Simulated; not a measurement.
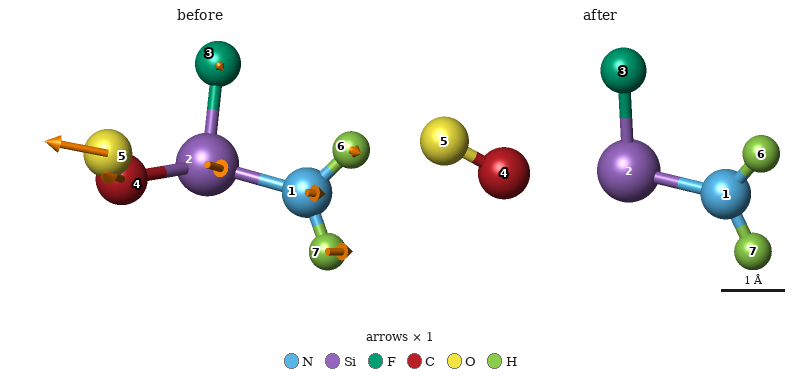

The structure of CH2FNOSi before (left) and after (right) a relaxation, at one scale. The orange arrows give the displacements, at their true length.

A ball-and-stick model, seen at a tilt.

The run was meant to prepare an end point of a later path (torsion) calculation, from a guessed geometry; whether the relaxed structure still is that end point isn't judged here.

These are results of RKS PBE/def2-SVPD, not measurements. Set-up: no spin polarisation; force threshold 0.015 eV/Å; at most 40 steps.

> What changed between the two?

The relaxation stopped without meeting its thresholds, so the last structure isn't shown to be converged. It used up its limit of 40 steps. The energy falls by 49.6 kcal/mol in 31 accepted moves (39 points after the start). The largest force component goes from 5.2 to 0.063 eV/Å. The line search rejected the trial steps at points 9, 12, 15, 23, 26, 30, 32, 34 of the run, counted from 0. O5 moves most after the best rigid fit: 1.05 Å. By element the largest moves are O 1.05 Å, C 0.92 Å, Si 0.65 Å, H 0.56 Å, N 0.38 Å, F 0.14 Å. Some distances before and after: Si2–C4 1.870 → 3.329 Å, Si2–F3 1.622 → 1.690 Å, N1–Si2 1.698 → 1.736 Å, C4–O5 1.169 → 1.142 Å. Bonds break: Si2–C4 (1.87 → 3.33 Å). Among the angles between lasting bonds that change: Si2–N1–H6 122.0° → 124.9°, N1–Si2–F3 99.8° → 97.4°, Si2–N1–H7 124.7° → 122.4°. The run took 29 s on 2 threads of AMD EPYC 9R45 96-Core Processor (Zen 5) (shared host), peak memory 0.2 GiB.
